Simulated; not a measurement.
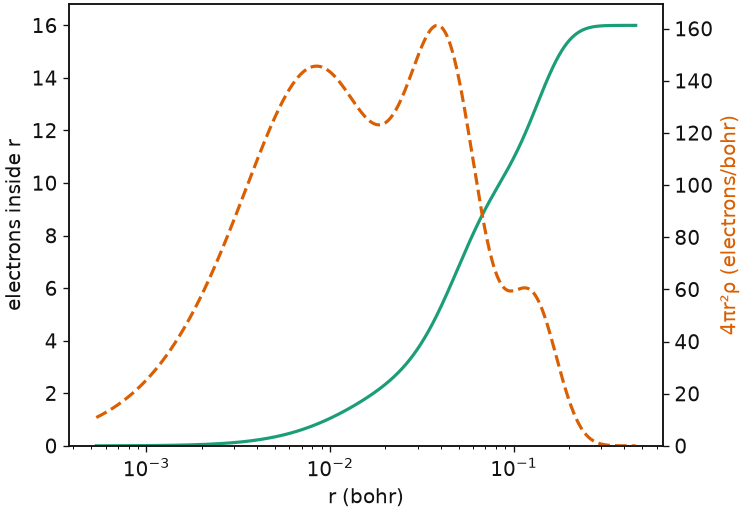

The Pu⁷⁸⁺ ion; electrons: [Ne] 3s2 3p4 (3p1/2: 2, 3p3/2: 2). Level of theory: Dirac Kohn-Sham, relativistic LDA (MacDonald-Vosko exchange, VWN5 correlation), spin-unpolarised, spherical densities, finite nucleus. Computed with the in-house radial solver.

The plot shows the number of electrons inside radius r (solid) and the radial density 4πr²ρ (dashed).

Q: Describe it and give its main numbers.

Answer: The count levels off at 16 electrons. Half of them lie within 0.0594 bohr, 90 % within 0.163 bohr and 99 % within 0.240 bohr. The radial density has minima at 0.0185 and 0.0960 bohr, where the count stands at 2.2 and 10.7; these part the shells that the density resolves.

The run behind this took 0.05 s of wall time on one thread (processor not recorded).
